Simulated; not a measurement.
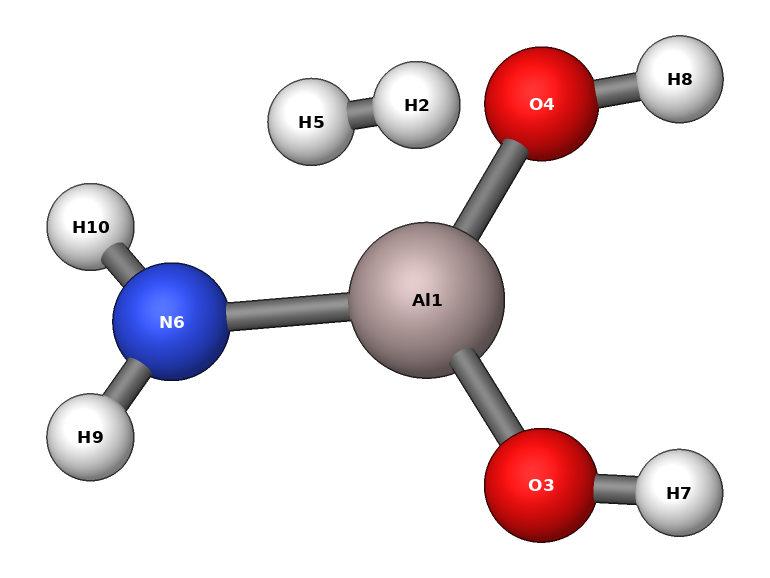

The questions are on Mulliken charges. Computed geometry: PBE0-D4/def2-TZVP optimisation. Level of theory: RKS PBE0-D4/def2-TZVP.

### Which atom carries the highest charge (most positive or least negative)?

Al1 (0.64 e).

### And the lowest?

N6 (−0.68 e).

Give the Mulliken charges atom by atom.

| atom | value (e) |
| --- | --- |
| Al1 | 0.64 |
| H2 | 0.02 |
| O3 | −0.56 |
| O4 | −0.56 |
| H5 | 0.03 |
| N6 | −0.68 |
| H7 | 0.31 |
| H8 | 0.31 |
| H9 | 0.24 |
| H10 | 0.24 |

Mulliken values depend strongly on the basis set and can even reverse the polarity of a bond.

Timing: the PBE0-D4/def2-TZVP run behind this (10 atoms in its input) took 23 s on 4 threads of Arm Neoverse V2. The host was shared, and the program was a development build.
